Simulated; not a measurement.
# Molecular dynamics, with input and output: CH$_{11}$AlB$_{2}$Si$_{2}$ (part 1 of 6)

- system: CH$_{11}$AlB$_{2}$Si$_{2}$
- method: RKS PBE0/STO-3G

It belongs to a series of runs on one base structure; here: dynamics from the start.

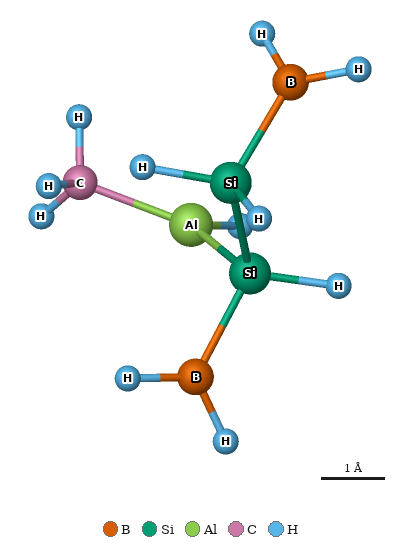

**Figure 1.** The structure as given in the input (ball-and-stick view, seen at a tilt). Sticks mark near contacts.

The input
```yaml
crystal:
  periodic: [false, false, false]
  atoms:
    - { symbol: B, position_ang: [0.911412, 2.030408, -1.918855] }
    - { symbol: Si, position_ang: [1.56257, 1.146455, -0.321929] }
    - { symbol: Si, position_ang: [0.737805, -0.956382, -0.356671] }
    - { symbol: B, position_ang: [1.381347, -1.932375, 1.170096] }
    - { symbol: Al, position_ang: [-1.553182, -0.946221, -0.200933] }
    - { symbol: C, position_ang: [-2.444059, 0.101105, 1.122678] }
    - { symbol: H, position_ang: [-0.178759, 2.462766, -1.969143] }
    - { symbol: H, position_ang: [1.53956, 2.082167, -2.907858] }
    - { symbol: H, position_ang: [1.083439, 1.802013, 0.874053] }
    - { symbol: H, position_ang: [3.005841, 1.118912, -0.253862] }
    - { symbol: H, position_ang: [1.159685, -1.592207, -1.586161] }
    - { symbol: H, position_ang: [1.381757, -1.456553, 2.242377] }
    - { symbol: H, position_ang: [1.717302, -3.054137, 1.099085] }
    - { symbol: H, position_ang: [-2.37045, -1.770887, -1.153865] }
    - { symbol: H, position_ang: [-3.086855, -0.522805, 1.753596] }
    - { symbol: H, position_ang: [-3.100639, 0.845683, 0.658782] }
    - { symbol: H, position_ang: [-1.765675, 0.641658, 1.788708] }
basis:
  gaussian: { orbitals: STO-3G }
hamiltonian:
  xc: pbe0
md:
  timestep: 0.5
  n_steps: 305
  ensemble: nve
  temperature: 50.0
  initial_velocities: maxwell_boltzmann
  seed: 352132
```

Machine: 1 thread of Arm Neoverse V2, 24 GiB of memory available, shared host.

Command:
```bash
dft run input.yaml --threads 1 --pin off --max-ram 2048MiB --backend cpu --events-out ev --progress --plain --runs-dir out
```

Log
```
Engine: dft, aarch64-unknown-linux-gnu
Functional definition: PBE0
  parameter a = 0.25
  parameter kappa = 0.804
  parameter beta = 0.06672455060314922
  exchange = (1 - a)*pbe_x(kappa = kappa, mu = beta*pi^2/3) + a*exact_x
  correlation = pbe_c(beta = beta)
711 factors; integrals over basis functions are off by at most 2.4e-5 eV
mean field evaluation 1: about -24614.1291 eV, gradient 2.3e1 eV
mean field evaluation 2: about -24615.2073 eV, gradient 1.5e1 eV
mean field evaluation 4: about -24616.0434 eV, gradient 4.8e-1 eV
mean field evaluation 8: about -24615.9539 eV, gradient 2.5e-2 eV
mean field -24615.95391446 eV, -904.6196210634 hartree, gradient 5.0e-5 eV, S^2 0.000000; 0 other end points of the search recorded, 0 dependent functions left out
the calculation of the forces begins
reference -24615.95393744 eV, -904.6196219080 hartree; 34, 34 occupied and 19, 19 virtual orbitals, 711 factors
md step     0: t =     0.00 fs  T =    50.0 K  F+E_penalty+E_count = -24615.95391446 eV  E_kin = 0.096945 eV  conserved = -24615.85696946 eV  (22 SCF iters)
these checks for a lower state are left out or cut short: starts, cluster_reference, orbital_swaps, neighbouring_geometries, increment
711 factors; integrals over basis functions are off by at most 2.4e-5 eV
mean field evaluation 16: about -24615.9505 eV, gradient 2.7e-1 eV
mean field -24615.95078030 eV, -904.6195058852 hartree, gradient 1.5e-5 eV, S^2 0.000000; 0 other end points of the search recorded, 0 dependent functions left out
the calculation of the forces begins
reference -24615.95080328 eV, -904.6195067299 hartree; 34, 34 occupied and 19, 19 virtual orbitals, 711 factors
md step     1: t =     0.50 fs  T =    48.4 K  F+E_penalty+E_count = -24615.95078030 eV  E_kin = 0.093877 eV  conserved = -24615.85690354 eV  (19 SCF iters)
[... from here on the SCF iterations and repeated set-up lines of each step are left out, up to the last step ...]
md step     2: t =     1.00 fs  T =    44.2 K  F+E_penalty+E_count = -24615.94233785 eV  E_kin = 0.085613 eV  conserved = -24615.85672437 eV  (20 SCF iters)
md step     3: t =     1.50 fs  T =    38.6 K  F+E_penalty+E_count = -24615.93139511 eV  E_kin = 0.074894 eV  conserved = -24615.85650078 eV  (20 SCF iters)
md step     4: t =     2.00 fs  T =    33.6 K  F+E_penalty+E_count = -24615.92144290 eV  E_kin = 0.065123 eV  conserved = -24615.85632024 eV  (19 SCF iters)
md step     5: t =     2.50 fs  T =    30.5 K  F+E_penalty+E_count = -24615.91530474 eV  E_kin = 0.059055 eV  conserved = -24615.85625022 eV  (19 SCF iters)
md step     6: t =     3.00 fs  T =    29.8 K  F+E_penalty+E_count = -24615.91408474 eV  E_kin = 0.057774 eV  conserved = -24615.85631067 eV  (19 SCF iters)
md step     7: t =     3.50 fs  T =    31.1 K  F+E_penalty+E_count = -24615.91684970 eV  E_kin = 0.060382 eV  conserved = -24615.85646812 eV  (19 SCF iters)
md step     8: t =     4.00 fs  T =    33.3 K  F+E_penalty+E_count = -24615.92114422 eV  E_kin = 0.064491 eV  conserved = -24615.85665349 eV  (20 SCF iters)
md step     9: t =     4.50 fs  T =    34.7 K  F+E_penalty+E_count = -24615.92406463 eV  E_kin = 0.067272 eV  conserved = -24615.85679282 eV  (20 SCF iters)
md step    10: t =     5.00 fs  T =    34.3 K  F+E_penalty+E_count = -24615.92341958 eV  E_kin = 0.066585 eV  conserved = -24615.85683476 eV  (20 SCF iters)
md step    11: t =     5.50 fs  T =    31.9 K  F+E_penalty+E_count = -24615.91854239 eV  E_kin = 0.061776 eV  conserved = -24615.85676620 eV  (20 SCF iters)
md step    12: t =     6.00 fs  T =    27.8 K  F+E_penalty+E_count = -24615.91049671 eV  E_kin = 0.053881 eV  conserved = -24615.85661594 eV  (20 SCF iters)
md step    13: t =     6.50 fs  T =    23.3 K  F+E_penalty+E_count = -24615.90162416 eV  E_kin = 0.045180 eV  conserved = -24615.85644428 eV  (19 SCF iters)
md step    14: t =     7.00 fs  T =    19.7 K  F+E_penalty+E_count = -24615.89459975 eV  E_kin = 0.038280 eV  conserved = -24615.85632015 eV  (17 SCF iters)
md step    15: t =     7.50 fs  T =    18.1 K  F+E_penalty+E_count = -24615.89135509 eV  E_kin = 0.035062 eV  conserved = -24615.85629277 eV  (17 SCF iters)
md step    16: t =     8.00 fs  T =    18.5 K  F+E_penalty+E_count = -24615.89231664 eV  E_kin = 0.035948 eV  conserved = -24615.85636867 eV  (17 SCF iters)
md step    17: t =     8.50 fs  T =    20.5 K  F+E_penalty+E_count = -24615.89630084 eV  E_kin = 0.039790 eV  conserved = -24615.85651079 eV  (17 SCF iters)
md step    18: t =     9.00 fs  T =    22.9 K  F+E_penalty+E_count = -24615.90109840 eV  E_kin = 0.044444 eV  conserved = -24615.85665447 eV  (17 SCF iters)
md step    19: t =     9.50 fs  T =    24.6 K  F+E_penalty+E_count = -24615.90447352 eV  E_kin = 0.047736 eV  conserved = -24615.85673800 eV  (19 SCF iters)
md step    20: t =    10.00 fs  T =    25.0 K  F+E_penalty+E_count = -24615.90512356 eV  E_kin = 0.048395 eV  conserved = -24615.85672816 eV  (20 SCF iters)
md step    21: t =    10.50 fs  T =    24.0 K  F+E_penalty+E_count = -24615.90319684 eV  E_kin = 0.046564 eV  conserved = -24615.85663334 eV  (19 SCF iters)
md step    22: t =    11.00 fs  T =    22.5 K  F+E_penalty+E_count = -24615.90016005 eV  E_kin = 0.043660 eV  conserved = -24615.85650045 eV  (17 SCF iters)
md step    23: t =    11.50 fs  T =    21.5 K  F+E_penalty+E_count = -24615.89807018 eV  E_kin = 0.041676 eV  conserved = -24615.85639417 eV  (23 SCF iters)
md step    24: t =    12.00 fs  T =    21.8 K  F+E_penalty+E_count = -24615.89857200 eV  E_kin = 0.042205 eV  conserved = -24615.85636688 eV  (17 SCF iters)
md step    25: t =    12.50 fs  T =    23.5 K  F+E_penalty+E_count = -24615.90209134 eV  E_kin = 0.045659 eV  conserved = -24615.85643222 eV  (17 SCF iters)
md step    26: t =    13.00 fs  T =    26.3 K  F+E_penalty+E_count = -24615.90762254 eV  E_kin = 0.051064 eV  conserved = -24615.85655892 eV  (17 SCF iters)
md step    27: t =    13.50 fs  T =    29.1 K  F+E_penalty+E_count = -24615.91320645 eV  E_kin = 0.056519 eV  conserved = -24615.85668778 eV  (20 SCF iters)
md step    28: t =    14.00 fs  T =    31.0 K  F+E_penalty+E_count = -24615.91684385 eV  E_kin = 0.060083 eV  conserved = -24615.85676042 eV  (20 SCF iters)
md step    29: t =    14.50 fs  T =    31.3 K  F+E_penalty+E_count = -24615.91740571 eV  E_kin = 0.060662 eV  conserved = -24615.85674392 eV  (20 SCF iters)
md step    30: t =    15.00 fs  T =    30.2 K  F+E_penalty+E_count = -24615.91515234 eV  E_kin = 0.058510 eV  conserved = -24615.85664275 eV  (20 SCF iters)
md step    31: t =    15.50 fs  T =    28.5 K  F+E_penalty+E_count = -24615.91166671 eV  E_kin = 0.055170 eV  conserved = -24615.85649661 eV  (20 SCF iters)
md step    32: t =    16.00 fs  T =    27.3 K  F+E_penalty+E_count = -24615.90922815 eV  E_kin = 0.052861 eV  conserved = -24615.85636730 eV  (20 SCF iters)
md step    33: t =    16.50 fs  T =    27.6 K  F+E_penalty+E_count = -24615.90984721 eV  E_kin = 0.053533 eV  conserved = -24615.85631410 eV  (19 SCF iters)
md step    34: t =    17.00 fs  T =    29.9 K  F+E_penalty+E_count = -24615.91434163 eV  E_kin = 0.057974 eV  conserved = -24615.85636797 eV  (20 SCF iters)
md step    35: t =    17.50 fs  T =    33.7 K  F+E_penalty+E_count = -24615.92186328 eV  E_kin = 0.065349 eV  conserved = -24615.85651398 eV  (20 SCF iters)
md step    36: t =    18.00 fs  T =    37.9 K  F+E_penalty+E_count = -24615.93013183 eV  E_kin = 0.073436 eV  conserved = -24615.85669601 eV  (20 SCF iters)
md step    37: t =    18.50 fs  T =    41.0 K  F+E_penalty+E_count = -24615.93630721 eV  E_kin = 0.079467 eV  conserved = -24615.85684064 eV  (20 SCF iters)
md step    38: t =    19.00 fs  T =    41.9 K  F+E_penalty+E_count = -24615.93813293 eV  E_kin = 0.081245 eV  conserved = -24615.85688827 eV  (20 SCF iters)
md step    39: t =    19.50 fs  T =    40.3 K  F+E_penalty+E_count = -24615.93486712 eV  E_kin = 0.078050 eV  conserved = -24615.85681714 eV  (20 SCF iters)
md step    40: t =    20.00 fs  T =    36.6 K  F+E_penalty+E_count = -24615.92762115 eV  E_kin = 0.070969 eV  conserved = -24615.85665264 eV  (20 SCF iters)
md step    41: t =    20.50 fs  T =    32.2 K  F+E_penalty+E_count = -24615.91896006 eV  E_kin = 0.062501 eV  conserved = -24615.85645882 eV  (20 SCF iters)
md step    42: t =    21.00 fs  T =    28.7 K  F+E_penalty+E_count = -24615.91190143 eV  E_kin = 0.055587 eV  conserved = -24615.85631456 eV  (20 SCF iters)
md step    43: t =    21.50 fs  T =    27.0 K  F+E_penalty+E_count = -24615.90869814 eV  E_kin = 0.052420 eV  conserved = -24615.85627770 eV  (20 SCF iters)
md step    44: t =    22.00 fs  T =    27.6 K  F+E_penalty+E_count = -24615.90993174 eV  E_kin = 0.053571 eV  conserved = -24615.85636054 eV  (20 SCF iters)
md step    45: t =    22.50 fs  T =    29.8 K  F+E_penalty+E_count = -24615.91431835 eV  E_kin = 0.057794 eV  conserved = -24615.85652456 eV  (20 SCF iters)
md step    46: t =    23.00 fs  T =    32.3 K  F+E_penalty+E_count = -24615.91930416 eV  E_kin = 0.062604 eV  conserved = -24615.85669970 eV  (20 SCF iters)
md step    47: t =    23.50 fs  T =    33.7 K  F+E_penalty+E_count = -24615.92215357 eV  E_kin = 0.065338 eV  conserved = -24615.85681594 eV  (23 SCF iters)
md step    48: t =    24.00 fs  T =    33.1 K  F+E_penalty+E_count = -24615.92104619 eV  E_kin = 0.064216 eV  conserved = -24615.85682995 eV  (20 SCF iters)
md step    49: t =    24.50 fs  T =    30.4 K  F+E_penalty+E_count = -24615.91576212 eV  E_kin = 0.059024 eV  conserved = -24615.85673852 eV  (20 SCF iters)
md step    50: t =    25.00 fs  T =    26.4 K  F+E_penalty+E_count = -24615.90773636 eV  E_kin = 0.051159 eV  conserved = -24615.85657781 eV  (20 SCF iters)
md step    51: t =    25.50 fs  T =    22.2 K  F+E_penalty+E_count = -24615.89948771 eV  E_kin = 0.043077 eV  conserved = -24615.85641094 eV  (20 SCF iters)
md step    52: t =    26.00 fs  T =    19.2 K  F+E_penalty+E_count = -24615.89362714 eV  E_kin = 0.037323 eV  conserved = -24615.85630463 eV  (17 SCF iters)
md step    53: t =    26.50 fs  T =    18.3 K  F+E_penalty+E_count = -24615.89181583 eV  E_kin = 0.035514 eV  conserved = -24615.85630180 eV  (17 SCF iters)
md step    54: t =    27.00 fs  T =    19.4 K  F+E_penalty+E_count = -24615.89410044 eV  E_kin = 0.037699 eV  conserved = -24615.85640184 eV  (17 SCF iters)
md step    55: t =    27.50 fs  T =    21.8 K  F+E_penalty+E_count = -24615.89892502 eV  E_kin = 0.042364 eV  conserved = -24615.85656079 eV  (19 SCF iters)
md step    56: t =    28.00 fs  T =    24.3 K  F+E_penalty+E_count = -24615.90382011 eV  E_kin = 0.047110 eV  conserved = -24615.85670985 eV  (20 SCF iters)
md step    57: t =    28.50 fs  T =    25.6 K  F+E_penalty+E_count = -24615.90646905 eV  E_kin = 0.049683 eV  conserved = -24615.85678612 eV  (20 SCF iters)
md step    58: t =    29.00 fs  T =    25.2 K  F+E_penalty+E_count = -24615.90568945 eV  E_kin = 0.048931 eV  conserved = -24615.85675801 eV  (20 SCF iters)
md step    59: t =    29.50 fs  T =    23.4 K  F+E_penalty+E_count = -24615.90192320 eV  E_kin = 0.045284 eV  conserved = -24615.85663888 eV  (20 SCF iters)
md step    60: t =    30.00 fs  T =    20.9 K  F+E_penalty+E_count = -24615.89702313 eV  E_kin = 0.040540 eV  conserved = -24615.85648297 eV  (19 SCF iters)
md step    61: t =    30.50 fs  T =    19.1 K  F+E_penalty+E_count = -24615.89340607 eV  E_kin = 0.037043 eV  conserved = -24615.85636287 eV  (17 SCF iters)
md step    62: t =    31.00 fs  T =    18.9 K  F+E_penalty+E_count = -24615.89292895 eV  E_kin = 0.036594 eV  conserved = -24615.85633539 eV  (17 SCF iters)
md step    63: t =    31.50 fs  T =    20.4 K  F+E_penalty+E_count = -24615.89601351 eV  E_kin = 0.039601 eV  conserved = -24615.85641300 eV  (17 SCF iters)
md step    64: t =    32.00 fs  T =    23.2 K  F+E_penalty+E_count = -24615.90145297 eV  E_kin = 0.044895 eV  conserved = -24615.85655815 eV  (17 SCF iters)
md step    65: t =    32.50 fs  T =    25.9 K  F+E_penalty+E_count = -24615.90698834 eV  E_kin = 0.050285 eV  conserved = -24615.85670353 eV  (19 SCF iters)
md step    66: t =    33.00 fs  T =    27.6 K  F+E_penalty+E_count = -24615.91034909 eV  E_kin = 0.053565 eV  conserved = -24615.85678436 eV  (20 SCF iters)
md step    67: t =    33.50 fs  T =    27.6 K  F+E_penalty+E_count = -24615.91026280 eV  E_kin = 0.053497 eV  conserved = -24615.85676583 eV  (20 SCF iters)
md step    68: t =    34.00 fs  T =    26.0 K  F+E_penalty+E_count = -24615.90700963 eV  E_kin = 0.050356 eV  conserved = -24615.85665400 eV  (20 SCF iters)
md step    69: t =    34.50 fs  T =    23.6 K  F+E_penalty+E_count = -24615.90232902 eV  E_kin = 0.045836 eV  conserved = -24615.85649333 eV  (20 SCF iters)
md step    70: t =    35.00 fs  T =    21.9 K  F+E_penalty+E_count = -24615.89872213 eV  E_kin = 0.042371 eV  conserved = -24615.85635068 eV  (17 SCF iters)
md step    71: t =    35.50 fs  T =    21.7 K  F+E_penalty+E_count = -24615.89840466 eV  E_kin = 0.042115 eV  conserved = -24615.85628985 eV  (17 SCF iters)
md step    72: t =    36.00 fs  T =    23.7 K  F+E_penalty+E_count = -24615.90231458 eV  E_kin = 0.045971 eV  conserved = -24615.85634373 eV  (23 SCF iters)
md step    73: t =    36.50 fs  T =    27.4 K  F+E_penalty+E_count = -24615.90960609 eV  E_kin = 0.053109 eV  conserved = -24615.85649737 eV  (17 SCF iters)
md step    74: t =    37.00 fs  T =    31.6 K  F+E_penalty+E_count = -24615.91788829 eV  E_kin = 0.061197 eV  conserved = -24615.85669173 eV  (20 SCF iters)
md step    75: t =    37.50 fs  T =    34.7 K  F+E_penalty+E_count = -24615.92414310 eV  E_kin = 0.067295 eV  conserved = -24615.85684845 eV  (20 SCF iters)
md step    76: t =    38.00 fs  T =    35.6 K  F+E_penalty+E_count = -24615.92594434 eV  E_kin = 0.069042 eV  conserved = -24615.85690236 eV  (20 SCF iters)
md step    77: t =    38.50 fs  T =    33.9 K  F+E_penalty+E_count = -24615.92247161 eV  E_kin = 0.065643 eV  conserved = -24615.85682826 eV  (20 SCF iters)
md step    78: t =    39.00 fs  T =    30.0 K  F+E_penalty+E_count = -24615.91489952 eV  E_kin = 0.058247 eV  conserved = -24615.85665233 eV  (20 SCF iters)
md step    79: t =    39.50 fs  T =    25.6 K  F+E_penalty+E_count = -24615.90598335 eV  E_kin = 0.049539 eV  conserved = -24615.85644403 eV  (17 SCF iters)
md step    80: t =    40.00 fs  T =    22.0 K  F+E_penalty+E_count = -24615.89897433 eV  E_kin = 0.042686 eV  conserved = -24615.85628869 eV  (17 SCF iters)
md step    81: t =    40.50 fs  T =    20.7 K  F+E_penalty+E_count = -24615.89629600 eV  E_kin = 0.040046 eV  conserved = -24615.85624953 eV  (17 SCF iters)
md step    82: t =    41.00 fs  T =    21.8 K  F+E_penalty+E_count = -24615.89856218 eV  E_kin = 0.042223 eV  conserved = -24615.85633919 eV  (17 SCF iters)
md step    83: t =    41.50 fs  T =    24.7 K  F+E_penalty+E_count = -24615.90438010 eV  E_kin = 0.047865 eV  conserved = -24615.85651523 eV  (17 SCF iters)
md step    84: t =    42.00 fs  T =    28.0 K  F+E_penalty+E_count = -24615.91100332 eV  E_kin = 0.054301 eV  conserved = -24615.85670226 eV  (20 SCF iters)
md step    85: t =    42.50 fs  T =    30.3 K  F+E_penalty+E_count = -24615.91549660 eV  E_kin = 0.058670 eV  conserved = -24615.85682686 eV  (20 SCF iters)
md step    86: t =    43.00 fs  T =    30.5 K  F+E_penalty+E_count = -24615.91588798 eV  E_kin = 0.059044 eV  conserved = -24615.85684422 eV  (20 SCF iters)
md step    87: t =    43.50 fs  T =    28.4 K  F+E_penalty+E_count = -24615.91187581 eV  E_kin = 0.055123 eV  conserved = -24615.85675281 eV  (20 SCF iters)
md step    88: t =    44.00 fs  T =    24.9 K  F+E_penalty+E_count = -24615.90487090 eV  E_kin = 0.048281 eV  conserved = -24615.85659018 eV  (20 SCF iters)
md step    89: t =    44.50 fs  T =    21.1 K  F+E_penalty+E_count = -24615.89740482 eV  E_kin = 0.040985 eV  conserved = -24615.85642021 eV  (20 SCF iters)
md step    90: t =    45.00 fs  T =    18.5 K  F+E_penalty+E_count = -24615.89212436 eV  E_kin = 0.035815 eV  conserved = -24615.85630983 eV  (17 SCF iters)
md step    91: t =    45.50 fs  T =    17.8 K  F+E_penalty+E_count = -24615.89074871 eV  E_kin = 0.034447 eV  conserved = -24615.85630151 eV  (17 SCF iters)
md step    92: t =    46.00 fs  T =    19.1 K  F+E_penalty+E_count = -24615.89340926 eV  E_kin = 0.037014 eV  conserved = -24615.85639534 eV  (17 SCF iters)
md step    93: t =    46.50 fs  T =    21.7 K  F+E_penalty+E_count = -24615.89864904 eV  E_kin = 0.042100 eV  conserved = -24615.85654904 eV  (17 SCF iters)
md step    94: t =    47.00 fs  T =    24.4 K  F+E_penalty+E_count = -24615.90407565 eV  E_kin = 0.047378 eV  conserved = -24615.85669781 eV  (17 SCF iters)
md step    95: t =    47.50 fs  T =    26.1 K  F+E_penalty+E_count = -24615.90737204 eV  E_kin = 0.050591 eV  conserved = -24615.85678128 eV  (19 SCF iters)
md step    96: t =    48.00 fs  T =    26.0 K  F+E_penalty+E_count = -24615.90723771 eV  E_kin = 0.050470 eV  conserved = -24615.85676795 eV  (20 SCF iters)
md step    97: t =    48.50 fs  T =    24.3 K  F+E_penalty+E_count = -24615.90387886 eV  E_kin = 0.047211 eV  conserved = -24615.85666773 eV  (23 SCF iters)
md step    98: t =    49.00 fs  T =    21.8 K  F+E_penalty+E_count = -24615.89885147 eV  E_kin = 0.042323 eV  conserved = -24615.85652851 eV  (17 SCF iters)
md step    99: t =    49.50 fs  T =    19.5 K  F+E_penalty+E_count = -24615.89431668 eV  E_kin = 0.037901 eV  conserved = -24615.85641546 eV  (17 SCF iters)
md step   100: t =    50.00 fs  T =    18.4 K  F+E_penalty+E_count = -24615.89203200 eV  E_kin = 0.035652 eV  conserved = -24615.85638012 eV  (17 SCF iters)
```

The PBE0/STO-3G dynamics run behind this (17 atoms in its input) needed 19 min (wall time) on one thread of Arm Neoverse V2. The machine was shared, so the time is rough. The program was a development build.
